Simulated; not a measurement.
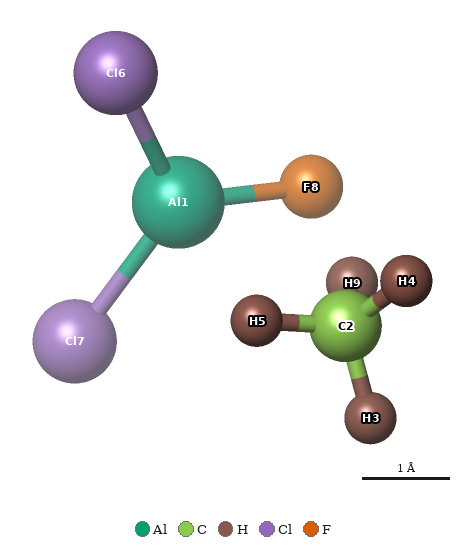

The structure as given in the input (ball-and-stick view, seen at a tilt; atoms are numbered from 1 in the order of the input). Sticks mark near contacts. Bond lengths as drawn: Al–Cl 2.09 Å, Al–F 1.68 Å and C–H 1.11 Å.

## Geometry relaxation of CH4AlCl2F (part 1 of 2)

- system: CH4AlCl2F
- method: RKS PBE-D4/def2-SVP

It belongs to a series of runs on one base structure; here: end point B relaxed. Figures and captions count atoms from 1; the log counts them from 0 in places.

**Input**
```yaml
crystal:
  periodic: [false, false, false]
  atoms:
    - { symbol: Al, position_ang: [-0.071399, -0.572115, -0.542677] }
    - { symbol: C, position_ang: [-0.035282, -0.2169, 2.598878] }
    - { symbol: H, position_ang: [-0.97249, -0.153819, 3.183074] }
    - { symbol: H, position_ang: [0.817081, -0.460626, 3.26168] }
    - { symbol: H, position_ang: [0.160279, 0.760793, 2.112416] }
    - { symbol: Cl, position_ang: [1.805797, 0.258244, -0.932889] }
    - { symbol: Cl, position_ang: [-1.84237, 0.415248, -1.043806] }
    - { symbol: F, position_ang: [-0.159002, -2.147104, 0.046397] }
    - { symbol: H, position_ang: [-0.133013, -1.043422, 1.862127] }
basis:
  gaussian: { orbitals: def2-SVP }
hamiltonian:
  xc: pbe
  dispersion: d4
relax:
  f_tol: 0.03
  max_steps: 50
output:
  orbitals: {}
```

Machine: 2 threads of Arm Neoverse V2, 24 GiB of memory available, shared host.

Launch command:
```bash
dft run input.yaml --threads 2 --pin off --max-ram 3072MiB --backend cpu --events-out ev --progress --plain --runs-dir out
```

**The program's output**
```
The last accepted step is kept in [file] (removed where the run ends without a failure and the disk answers)
Engine: dft, aarch64-unknown-linux-gnu
Functional definition: PBE
  parameter kappa = 0.804
  parameter beta = 0.06672455060314922
  exchange = pbe_x(kappa = kappa, mu = beta*pi^2/3)
  correlation = pbe_c(beta = beta)
1121 factors; their error is unknown
mean field evaluation 1: about -35428.4029 eV, gradient 5.9e1 eV
mean field evaluation 2: about -35412.5298 eV, gradient 1.1e2 eV
mean field evaluation 4: about -35436.0388 eV, gradient 4.8e0 eV
mean field evaluation 8: about -35436.0867 eV, gradient 9.5e-2 eV
mean field evaluation 16: about -35436.0261 eV, gradient 2.9e-5 eV
mean field -35436.02606994 eV, -1302.2499386691 hartree, gradient 2.9e-5 eV, S^2 0.000000; 0 other end points of the search recorded, 0 dependent functions left out
the calculation of the forces begins
reference -35436.02611000 eV, -1302.2499401412 hartree; 33, 33 occupied and 69, 69 virtual orbitals, 1121 factors
relax step   1: F+E_penalty+E_count = -35436.22312910 eV  Δ(F+E_penalty+E_count) = +0.000e0 eV  max|allowed force component| = 2.838e-1 eV/Å  Δτ_max = 0.0000 Å  (25 SCF iters, accepted)
these checks for a lower state are left out or cut short: starts, cluster_reference, orbital_swaps, neighbouring_geometries, increment
1121 factors; their error is unknown
mean field -35436.04400490 eV, -1302.2505977668 hartree, gradient 6.8e-6 eV, S^2 0.000000; 0 other end points of the search recorded, 0 dependent functions left out
[... from here on the field's lines of each further geometry are left out, up to the last ...]
relax step   2: F+E_penalty+E_count = -35436.24383330 eV  Δ(F+E_penalty+E_count) = -2.070e-2 eV  max|allowed force component| = 9.537e-1 eV/Å  Δτ_max = 0.1949 Å  (32 SCF iters, accepted)
relax step   3: F+E_penalty+E_count = -35436.30261013 eV  Δ(F+E_penalty+E_count) = -5.878e-2 eV  max|allowed force component| = 4.227e-1 eV/Å  Δτ_max = 0.1966 Å  (26 SCF iters, accepted)
relax step   4: F+E_penalty+E_count = -35436.33335783 eV  Δ(F+E_penalty+E_count) = -3.075e-2 eV  max|allowed force component| = 2.645e-1 eV/Å  Δτ_max = 0.1940 Å  (27 SCF iters, accepted)
relax step   5: F+E_penalty+E_count = -35436.34054061 eV  Δ(F+E_penalty+E_count) = -7.183e-3 eV  max|allowed force component| = 2.163e-1 eV/Å  Δτ_max = 0.0389 Å  (27 SCF iters, accepted)
relax step   6: F+E_penalty+E_count = -35436.34334079 eV  Δ(F+E_penalty+E_count) = -2.800e-3 eV  max|allowed force component| = 6.776e-2 eV/Å  Δτ_max = 0.0323 Å  (27 SCF iters, accepted)
relax step   7: F+E_penalty+E_count = -35436.34479600 eV  Δ(F+E_penalty+E_count) = -1.455e-3 eV  max|allowed force component| = 4.723e-2 eV/Å  Δτ_max = 0.0472 Å  (26 SCF iters, accepted)
relax step   8: F+E_penalty+E_count = -35436.34495647 eV  Δ(F+E_penalty+E_count) = -1.605e-4 eV  max|allowed force component| = 6.615e-2 eV/Å  Δτ_max = 0.0115 Å  (27 SCF iters, accepted)
relax step   9: F+E_penalty+E_count = -35436.33561267 eV  Δ(F+E_penalty+E_count) = +9.344e-3 eV  max|allowed force component| = 5.043e-1 eV/Å  Δτ_max = 0.1954 Å  (25 SCF iters, rejected (line search))
relax step  10: F+E_penalty+E_count = -35436.34818521 eV  Δ(F+E_penalty+E_count) = -3.229e-3 eV  max|allowed force component| = 1.540e-2 eV/Å  Δτ_max = 0.0976 Å  (26 SCF iters, accepted)
relax step  11: F+E_penalty+E_count = -35436.34985066 eV  Δ(F+E_penalty+E_count) = -1.665e-3 eV  max|allowed force component| = 1.381e-1 eV/Å  Δτ_max = 0.0933 Å  (27 SCF iters, accepted)
relax step  12: F+E_penalty+E_count = -35436.35168769 eV  Δ(F+E_penalty+E_count) = -1.837e-3 eV  max|allowed force component| = 1.073e-1 eV/Å  Δτ_max = 0.0417 Å  (27 SCF iters, accepted)
relax step  13: F+E_penalty+E_count = -35436.35277132 eV  Δ(F+E_penalty+E_count) = -1.084e-3 eV  max|allowed force component| = 1.002e-1 eV/Å  Δτ_max = 0.0960 Å  (27 SCF iters, accepted)
relax step  14: F+E_penalty+E_count = -35436.35149500 eV  Δ(F+E_penalty+E_count) = +1.276e-3 eV  max|allowed force component| = 1.853e-1 eV/Å  Δτ_max = 0.0954 Å  (27 SCF iters, rejected (line search))
the calculation of the forces begins
reference -35436.14311149 eV, -1302.2542398668 hartree; 33, 33 occupied and 69, 69 virtual orbitals, 1121 factors
relax step  15: F+E_penalty+E_count = -35436.35464228 eV  Δ(F+E_penalty+E_count) = -1.871e-3 eV  max|allowed force component| = 1.976e-2 eV/Å  Δτ_max = 0.0355 Å  (27 SCF iters, accepted)
1121 factors; their error is unknown
mean field evaluation 128: about -35436.1431 eV, gradient 3.0e-2 eV
```

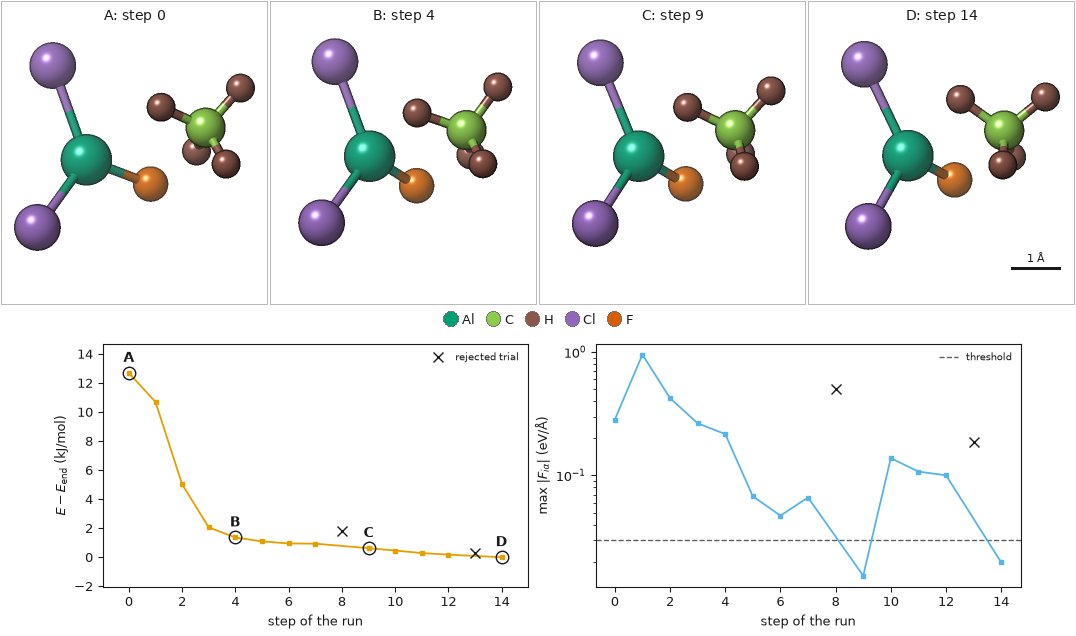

Frames of the relaxation (ball-and-stick view, seen at a tilt) above the curves, on which the letters mark them (the first geometry is step 0 here and step 1 in the log).

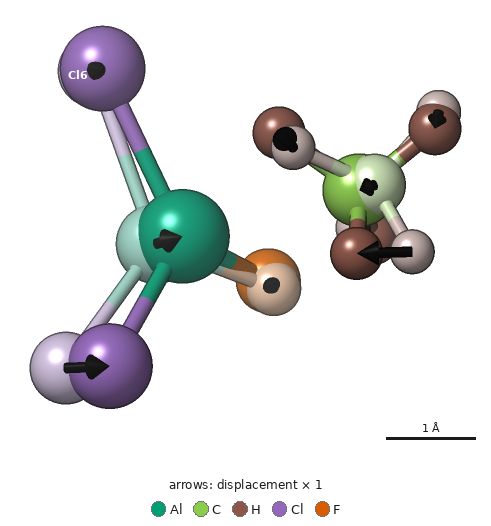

Start (faint) and end (solid) with the displacements as black arrows, at true length (ball-and-stick view, seen at a tilt). The two geometries are laid on each other by the best rigid fit. After 14 geometry steps the energy has fallen by 12.7 kJ/mol. The largest force component goes from 0.28 to 0.02 eV/Å. The line search rejected the trial steps at points 8, 13 (counted from 0) and went back. H3 moves most after the best rigid fit: 0.63 Å. By element the largest moves are H 0.63 Å, Cl 0.58 Å, Al 0.37 Å, C 0.22 Å, F 0.21 Å. Among the contacts that change: Al1–Cl6 2.089 → 2.105 Å, Al1–Cl7 2.089 → 2.100 Å, Al1–F8 1.684 → 1.680 Å. Among the angles that change: H4–C2–H5 108.7° → 105.1°, H5–C2–H9 112.3° → 114.6°. (Atoms are counted from 1 in the order of the input.)

```
mean field -35436.14307242 eV, -1302.2542384308 hartree, gradient 1.0e-5 eV, S^2 0.000000; 1 other end points of the search recorded, 0 dependent functions left out
the calculation of the forces begins
reference -35436.14311149 eV, -1302.2542398668 hartree; 33, 33 occupied and 69, 69 virtual orbitals, 1121 factors
Total energy: -35436.35468136 eV, -1302.2620149160 hartree
Atom 0 at    -0.061051    -0.546673    -0.172860 Å, force    -0.006054    -0.019758    -0.014591 eV/Å
Atom 1 at    -0.045629    -0.241345     2.379614 Å, force    -0.004524     0.005749     0.008323 eV/Å
Atom 2 at    -1.014240     0.200561     2.668453 Å, force     0.002375     0.001924    -0.010110 eV/Å
Atom 3 at     0.605624    -0.401141     3.259716 Å, force     0.002591    -0.006083    -0.005186 eV/Å
Atom 4 at     0.513493     0.470121     1.729250 Å, force     0.005722     0.011558     0.015194 eV/Å
Atom 5 at     1.722898     0.433612    -0.709722 Å, force     0.005142     0.003732    -0.004514 eV/Å
Atom 6 at    -1.914267     0.397679    -0.461574 Å, force    -0.002959     0.000349     0.000433 eV/Å
Atom 7 at    -0.032398    -2.223653    -0.082219 Å, force     0.001500     0.014468     0.003114 eV/Å
Atom 8 at    -0.204831    -1.248863     1.934542 Å, force    -0.003793    -0.011939     0.007337 eV/Å
Dipole moment:     0.026531     0.122979     0.572828 e Å
```

**Trajectory as extended XYZ (Å, eV, eV/Å), 15 frames, from step=1 to step=15**
```
9
Properties=species:S:1:pos:R:3:forces:R:3 step=1 energy=-35436.22313
Al   -0.0714   -0.5721   -0.5427    0.0002  -0.2225   0.2766
C    -0.0353   -0.2169    2.5989    0.0131   0.0181  -0.1117
H    -0.9725   -0.1538    3.1831    0.0309   0.0180  -0.0220
H     0.8171   -0.4606    3.2617   -0.0341   0.0374  -0.0197
H     0.1603    0.7608    2.1124   -0.0040  -0.0210   0.0107
Cl    1.8058    0.2582   -0.9329   -0.0197   0.0028   0.0090
Cl   -1.8424    0.4152   -1.0438    0.0127   0.0045   0.0153
F    -0.1590   -2.1471    0.0464    0.0066   0.1239  -0.2838
H    -0.1330   -1.0434    1.8621   -0.0057   0.0389   0.1256
9
Properties=species:S:1:pos:R:3:forces:R:3 step=2 energy=-35436.24383
Al   -0.0724   -0.5688   -0.4267   -0.0365  -0.9537   0.0246
C    -0.0345   -0.1986    2.5737    0.0076   0.1023  -0.1069
H    -0.9691   -0.1090    3.1581   -0.0038  -0.0051  -0.0733
H     0.8166   -0.4131    3.2476    0.0002   0.0020  -0.0736
H     0.1616    0.7586    2.0481    0.0023  -0.0178   0.0091
Cl    1.7981    0.2591   -0.8525    0.0415   0.0615   0.1159
Cl   -1.8348    0.4182   -0.9597   -0.0395   0.0681   0.1263
F    -0.1606   -2.2459   -0.1217    0.0444   0.8456  -0.0433
H    -0.1353   -1.0604    1.8783   -0.0162  -0.1028   0.0211
9
Properties=species:S:1:pos:R:3:forces:R:3 step=3 energy=-35436.30261
Al   -0.0695   -0.5506   -0.3249   -0.0147  -0.4227   0.0521
C    -0.0371   -0.2200    2.4892   -0.0415  -0.0607  -0.1590
H    -0.9677   -0.0709    3.0701    0.0226   0.0197  -0.1202
H     0.8198   -0.3682    3.1761   -0.0104   0.0453  -0.1408
H     0.1566    0.6835    1.8664    0.0044  -0.0616   0.1169
Cl    1.8025    0.2897   -0.7252    0.0649   0.0630   0.0509
Cl   -1.8345    0.4489   -0.8299   -0.0456   0.0654   0.0837
F    -0.1555   -2.2162   -0.0639    0.0165   0.2730  -0.0398
H    -0.1450   -1.1559    1.8873    0.0039   0.0786   0.1560
```

Timing: the PBE-D4/def2-SVP relaxation behind this (9 atoms in its input) took 28 s of wall time on 2 threads of Arm Neoverse V2. The machine was shared with other jobs. The program was a development build.
